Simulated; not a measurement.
# Liquid (K,Li)₂CO₃ at 900 K: density of states

Liquid (K,Li)₂CO₃ at 900 K. The cell, 108 atoms, is a snapshot of molecular dynamics with a classical force field. Calculated with the PBE functional (a plane-wave cutoff of 420 eV and the Γ point alone). The curves show what each element contributes.

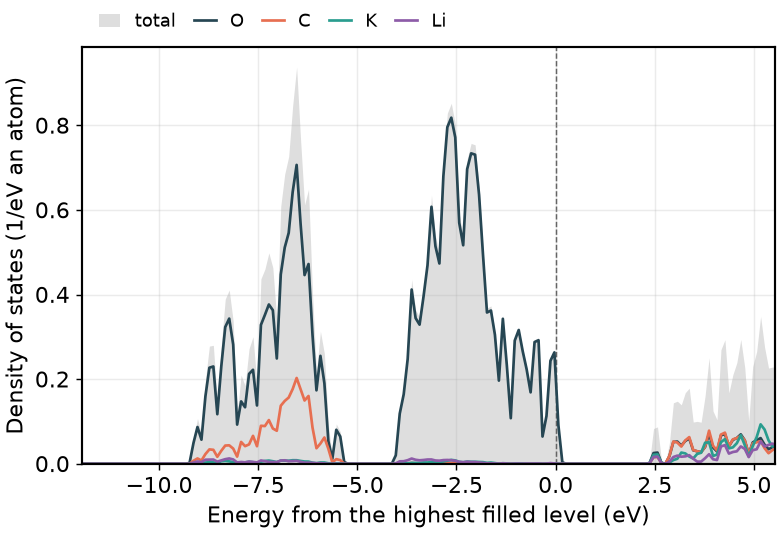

Filled and empty levels are 2.5 eV apart. Only the Γ point was run; other k-points may narrow this a little. The uppermost 1.5 eV of filled states are almost all O p. The coloured curves come from projections on atomic orbitals, which miss part of the empty states. Gaps from PBE are as a rule too small. This cell is one sample of the disorder; single levels at the edges of the gap, and with them its width, differ from sample to sample.

Measured cost: 14 s on 8 threads of Arm Neoverse V1, shared host (SCF and DOS, PBE, K7Li11C9O27, 108 atoms, k-mesh 1×1×1, cutoff 420 eV).
